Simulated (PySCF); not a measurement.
# One shape, several levels: doublet HOI+

We compute a comparison of 4 runs (UHF/STO-3G, UHF/3-21G, UB2PLYP/def2-TZVPP, USCS-MP2/def2-TZVPP) of doublet HOI+. The job is set up through a Python script.

Program for the calculation: PySCF 2.14.0.

3 further runs of the same task are left out: 3 set aside as unsound or not needed.

## Step 1: The molecule

HOI+: 3 atoms, total charge +1, spin state doublet. As SMILES of the parent species, `OI`. The coordinates come from a GFN2-xTB relaxation. That shape belongs to the parent species and isn't relaxed for this state.

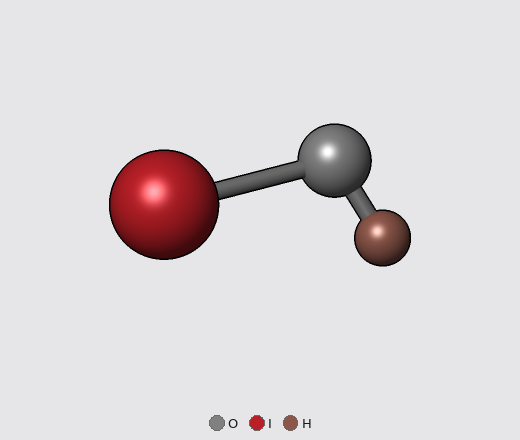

Viewed from a chosen angle; oxygen grey, iodine red, hydrogen brown.

## Step 2: A single-point energy at UHF/STO-3G (run 1)

The input, job.py:

```python
from pyscf import gto

system = gto.M(
    atom=[
    ('O', (-0.369370, -0.455690, -0.248440)),
    ('I', (1.250560, 0.124650, 0.698370)),
    ('H', (-0.881190, 0.331040, -0.449930)),
],
    spin=1,
    verbose=3,
    max_memory=1860,
    charge=1,
    basis='sto-3g',
)

mf = system.UHF()
mf.conv_tol = 1e-10
mf.kernel()
if not mf.converged:
    mf = mf.newton().run(mf.mo_coeff, mf.mo_occ)

energy = mf.e_tot
print('Final energy', energy)
```

Command:

```sh
OMP_NUM_THREADS=1 python job.py
```

The log of the run:

```text
converged SCF energy = -6924.78278904414  <S^2> = 0.75586806  2S+1 = 2.0058595
Final energy -6924.782789044145
```

Run time: 0.79 s. Hardware: 1 thread of Arm Neoverse V2, shared host; peak memory 0.12 GiB.

## Step 3: A single-point energy at UHF/3-21G (run 2)

The input, calc.py:

```python
from pyscf import gto, scf

system = gto.M(
    atom='''
O     -0.369370    -0.455690    -0.248440
I      1.250560     0.124650     0.698370
H     -0.881190     0.331040    -0.449930
''',
    spin=1,
    max_memory=1860,
    basis='3-21g',
    charge=1,
    verbose=3,
)

hf = scf.UHF(system)
hf.conv_tol = 1e-10
hf.kernel()
if not hf.converged:
    hf = hf.newton().run(hf.mo_coeff, hf.mo_occ)

etot = hf.e_tot
print('Final energy', etot)
```

Command:

```sh
OMP_NUM_THREADS=1 python calc.py
```

The log of the run:

```text
converged SCF energy = -6961.94005837777  <S^2> = 0.80037425  2S+1 = 2.0497554
Final energy -6961.940058377774
```

Run time: 0.75 s. Hardware: 1 thread of Arm Neoverse V2, shared host; peak memory 0.12 GiB.

Run 3 isn't shown in full; the table further down has it.

## Step 4: The energy at USCS-MP2/def2-TZVPP (core potential) (run 4)

The input, mol.xyz:

```xyz
3
HIO
O     -0.369370    -0.455690    -0.248440
I      1.250560     0.124650     0.698370
H     -0.881190     0.331040    -0.449930
```

The input, calc.py:

```python
from pyscf import gto, scf, mp

mol = gto.M(
    atom='mol.xyz',
    max_memory=1860,
    verbose=3,
    charge=1,
    ecp={'I': 'def2-svp'},
    basis='def2-tzvpp',
    spin=1,
)

myscf = scf.UHF(mol)
myscf.conv_tol = 1e-10
myscf.kernel()
if not myscf.converged:
    myscf = myscf.newton().run(myscf.mo_coeff, myscf.mo_occ)

pt = mp.MP2(myscf, frozen=5).run()
e_tot = myscf.e_tot + 1.2 * pt.e_corr_os + pt.e_corr_ss / 3
print('E = %.10f Eh' % e_tot)
```

Command:

```sh
OMP_NUM_THREADS=1 python calc.py
```

The log of the run:

```text
converged SCF energy = -371.757587560902  <S^2> = 0.76511723  2S+1 = 2.0150605
E(UMP2) = -372.476383514247  E_corr = -0.718795953345137
E(SCS-UMP2) = -372.414938831109  E_corr = -0.657351270207198
E = -372.4149388311 Eh
```

Wall time 5.4 s (1 thread of Arm Neoverse V2, shared host); peak memory 0.24 GiB.

## Step 5: The series

```
run                                 level  core potential  frozen core orbitals   energy (Eh)  HOMO energy (eV)  LUMO energy (eV)   ⟨S²⟩  wall time
  1                            UHF/STO-3G               –                     –  -6924.782789            -16.22             -6.89  0.756     0.79 s
  2                             UHF/3-21G               –                     –  -6961.940058            -17.64             -8.62  0.800     0.75 s
  3   UB2PLYP/def2-TZVPP (core potential)        def2-svp                     5   -372.959608            -16.21            -11.03  0.757       27 s
  4  USCS-MP2/def2-TZVPP (core potential)        def2-svp                     5   -372.414939            -18.03             -8.42  0.765      5.4 s
```

## Step 6: Outcome

| quantity | value |
| --- | --- |
| run 4: total energy | -372.41494 Eh |
| run 4: HOMO energy (Hartree–Fock orbitals) (highest over α and β) | -18.03 eV |
| run 4: LUMO energy (Hartree–Fock orbitals) (lowest over α and β) | -8.42 eV |
| run 4: correlation energy (5 core orbitals frozen) | -657.4 mEh |
| run 4: ⟨S²⟩ of the reference determinant | 0.765 |

What this shows: Some runs of one species differ in core potentials or relativity; totals across that change don't compare. In run 1 the basis is minimal, so the values are rough. In runs 1, 2 relativity is left out where basis or elements ask for it. All runs together took 34 s, the longest 27 s.
